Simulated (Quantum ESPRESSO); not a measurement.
# Band gap under strain: In₂Se₂ monolayer

Runs of an In₂Se₂ monolayer, by PBE in Quantum ESPRESSO; each point is a run of its own. Spin–orbit coupling is left out.

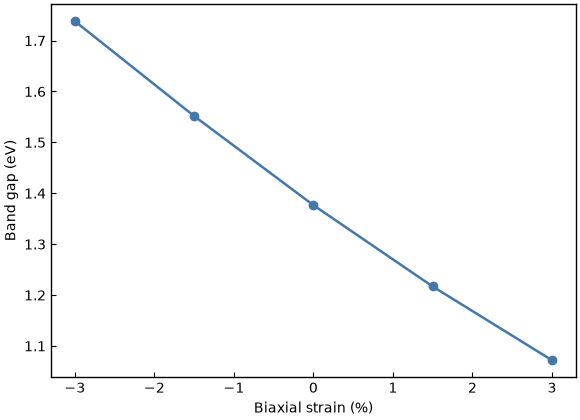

The gap is 1.38 eV in the starting cell, from which the strain counts, 1.74 eV at −3 % and 1.07 eV at +3 %. The gaps are taken between the mesh's k-points, so a finer mesh can make them a little smaller.

| Biaxial strain (%) | Band gap (eV) |
| --- | --- |
| −3 | 1.74 |
| −1.5 | 1.55 |
| 0 | 1.38 |
| 1.5 | 1.22 |
| 3 | 1.07 |

Values given without a source come from calculations.

The run (Quantum ESPRESSO, whole script of 5 runs, PBE, InSe, k-mesh 12×12×1, cutoff 40 Ry) took 4.6 min on 4 MPI ranks of Arm Neoverse V2, shared host.

[This study's Quantum ESPRESSO runs used version 7.5.]
